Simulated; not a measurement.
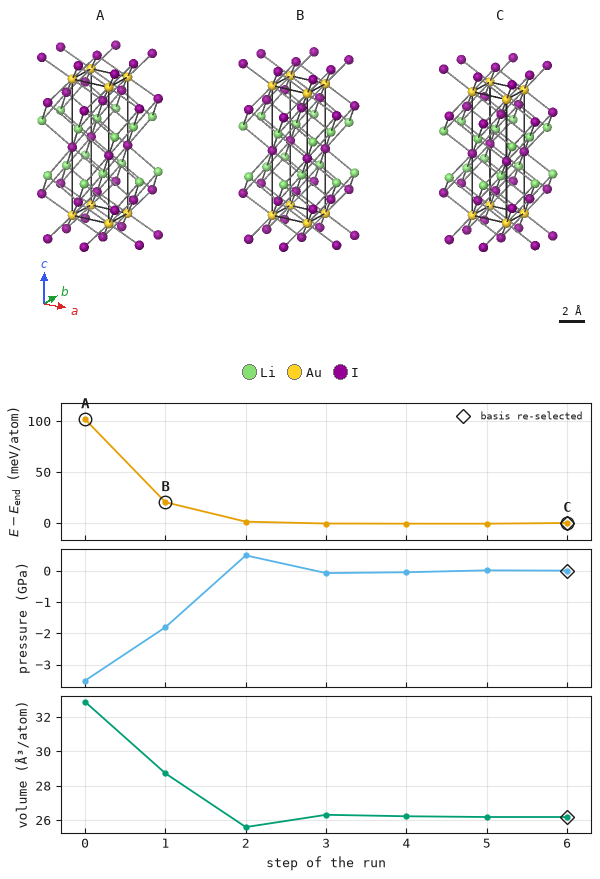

Frames of a relaxation of a crystal of Li2AuI3 (built on the K2NaCl3-164 type type), marked on the history of the run. The picture is a ball-and-stick view of the cell of the calculation, seen slightly off an axis.

These are results of an electronic-structure code, DFT, PBEsol, plane waves, PAW, not measurements. (plane-wave cutoff 420 eV; k-point mesh 6 × 6 × 2; occupations fermi dirac; smearing width 0.03 eV; no spin polarisation; cell and atoms relaxed; force threshold 0.01 eV/Å; at most 120 steps)

Q: Describe the path.

A: After 5 accepted moves (6 points after the start) the energy has fallen by 102 meV per atom. Largest force component: 0.14 eV/Å at the start, 0.0022 eV/Å at the end. Pressure: −3.51 GPa at the start and 0.01 GPa at the end. The SCF was repeated once at an unchanged geometry on a basis and grid sized afresh for the cell, which shifted the energy by 0.7 meV per atom at most. The largest moves relative to the cell, 0.23 Å, are those of I atoms. Largest moves by element: I 0.23 Å, Li 0.14 Å. Au stays in place. Cell: a = b 4.516 → 4.232 Å (−6.3 %), c 11.170 → 10.130 Å (−9.3 %). Volume −20.4 %. Among the contacts that change: I–Li 3.286 → 2.960 Å, I–Li 3.279 → 2.983 Å, Au–I 3.058 → 2.966 Å. Bond angles that change, for instance: Li–I–Au 174.2° → 179.5°, I–Li–I 86.8° → 91.3°, Li–I–Li 93.2° → 88.7°. The space group stays P-3m1 (No. 164). Energy changes below include the shifts from bases selected anew. From step 0 to 1: I atoms move most (0.12 Å), volume −12.7 %, energy −81.4 meV per atom. From step 1 to 6: I atoms move most (0.12 Å), volume −8.8 %, energy −20.4 meV per atom.

Time and hardware: the PBEsol relaxation behind this (6 atoms in its input) took 23 s of wall time on 2 threads of Arm Neoverse V1, with a peak memory of 0.52 GiB. Launch command: `dft run input.yaml --threads 2 --pin off --max-ram 2211MiB --backend cpu --events-out ev --progress --plain --runs-dir out`. The host was shared, and the program was a development build.
